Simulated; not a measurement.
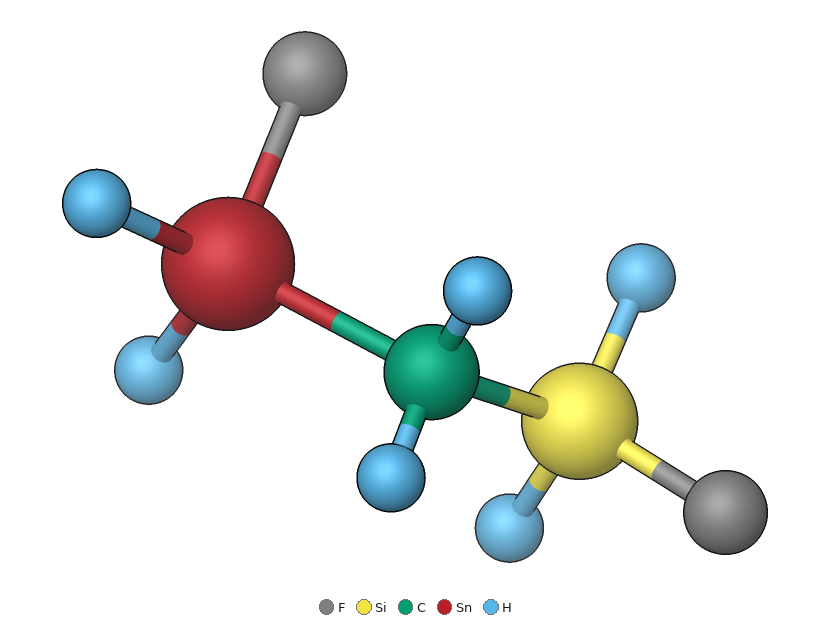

The computed structure is the end point of a PBE-D4/def2-SVP optimisation. No frequency run is at hand to confirm it as a minimum.

Give the structural formula.

SMILES: F[SiH2][CH2][SnH2][F]

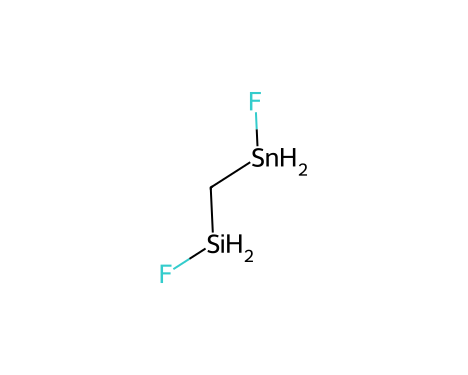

The run behind this (11 atoms in its input) took 14 s of wall time on 2 threads of AMD EPYC 7R13. The host was shared, so the time is rough. The program was a development build.
